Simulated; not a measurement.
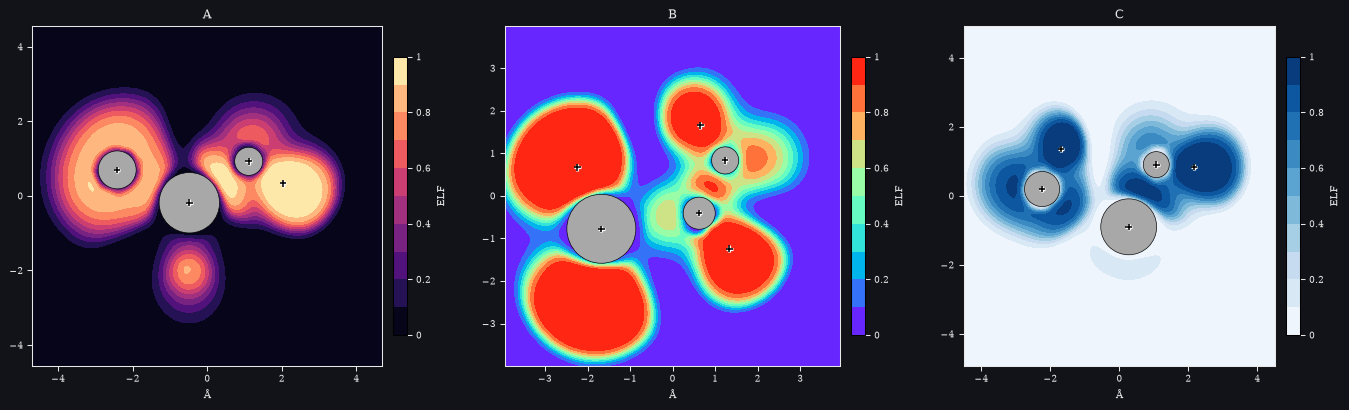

The ELF of 3 systems, each on a plane through atoms (crosses mark nuclei in the plane; grey discs cover the cores).

The calculation used RKS PBE0-D4/def2-TZVPP.

System 1: CH7AlN (charge +1), the plane of atoms Al3, C2 and H8. Geometry: PBE0-D4/def2-TZVP.

```xyz
10

N     1.1521   -0.3900    0.8900
C    -0.1561   -0.3905    0.4355
Al   -0.9218    0.7602   -1.4387
H    -2.3786    0.2518   -1.6298
H     0.3664    1.4815   -1.9303
H    -0.6846    0.6562    0.4083
H    -0.2371   -0.9191   -0.5560
H    -0.8386   -0.9446    1.0835
H     1.2772   -0.2904    1.8850
H     1.8517    0.0913    0.3474
```

System 2: C2H9AlClN, the plane of atoms Al1, C3 and H12. A transition-state structure; geometry: PBE0-D4/def2-TZVP.

```xyz
14

Al    0.2863   -0.6113    0.1179
C     0.0937    1.3579    0.9700
C    -1.4674   -1.3564   -0.2546
Cl    1.6785   -1.6717    1.3257
H     0.7673    1.0729   -0.2462
N     1.2126    0.3001   -1.2623
H    -0.7703    1.9482    0.6583
H     0.8778    2.0278    1.3320
H    -0.2151    0.7959    1.8656
H    -1.3821   -2.3234   -0.7592
H    -2.0343   -1.5239    0.6656
H    -2.0667   -0.7017   -0.8944
H     2.2163    0.2149   -1.3480
H     0.8036    0.4707   -2.1706
```

System 3: C3H9Al···HCl, the plane of atoms Al1, C6 and H14. The product side of a reaction path; geometry: PBE0-D4/def2-TZVP.

```yaml
atoms:
  - { symbol: Al, position_ang: [-0.1572, -0.1471, 0.0699] }
  - { symbol: Cl, position_ang: [2.0987, 0.4855, -1.3522] }
  - { symbol: C, position_ang: [0.6661, -1.4884, 1.2416] }
  - { symbol: C, position_ang: [-1.2502, -0.7197, -1.4556] }
  - { symbol: H, position_ang: [1.9765, 1.6888, -0.9221] }
  - { symbol: C, position_ang: [-0.2965, 1.7169, 0.6995] }
  - { symbol: H, position_ang: [1.0479, -2.3501, 0.6855] }
  - { symbol: H, position_ang: [-0.0721, -1.8780, 1.9528] }
  - { symbol: H, position_ang: [1.4905, -1.0806, 1.8340] }
  - { symbol: H, position_ang: [-0.8432, -1.6061, -1.9519] }
  - { symbol: H, position_ang: [-2.2609, -0.9845, -1.1225] }
  - { symbol: H, position_ang: [-1.3623, 0.0643, -2.2103] }
  - { symbol: H, position_ang: [-0.4383, 2.4350, -0.1157] }
  - { symbol: H, position_ang: [-1.1680, 1.8288, 1.3555] }
  - { symbol: H, position_ang: [0.5690, 2.0350, 1.2913] }
```

Which map belongs to which system?

Answer. Panel A is system 2, C2H9AlClN: the plane holds Al, C, Cl and H. C–Al (1.94 Å): the ELF peaks at about 0.95 between the atoms (a polar covalent bond). Panel B is system 1, CH7AlN: the plane holds N, C, Al and H. C–N (1.38 Å): the ELF peaks at about 0.90 between the atoms (a covalent bond). Panel C is system 3, C3H9Al···HCl: the plane holds Al, Cl, H and C. Al1···Cl2 (2.74 Å): the ELF peaks at about 0.90 in the valence shell of Cl, 0.9 Å from its nucleus, and is about 0.55 at the midpoint.

Time and hardware: 3 timed runs behind this (PBE0-D4/def2-TZVPP; inputs of 10 to 15 atoms) took 1.5 to 2.4 s of wall time each, on 2 to 8 threads of various AMD EPYC and Intel Xeon processors. Launch command of the longest: `dft run in.yaml --threads 8 --pin off --events-out ev --progress --plain --max-ram 19148MiB`. The hosts were shared with other jobs. The program was a development build.
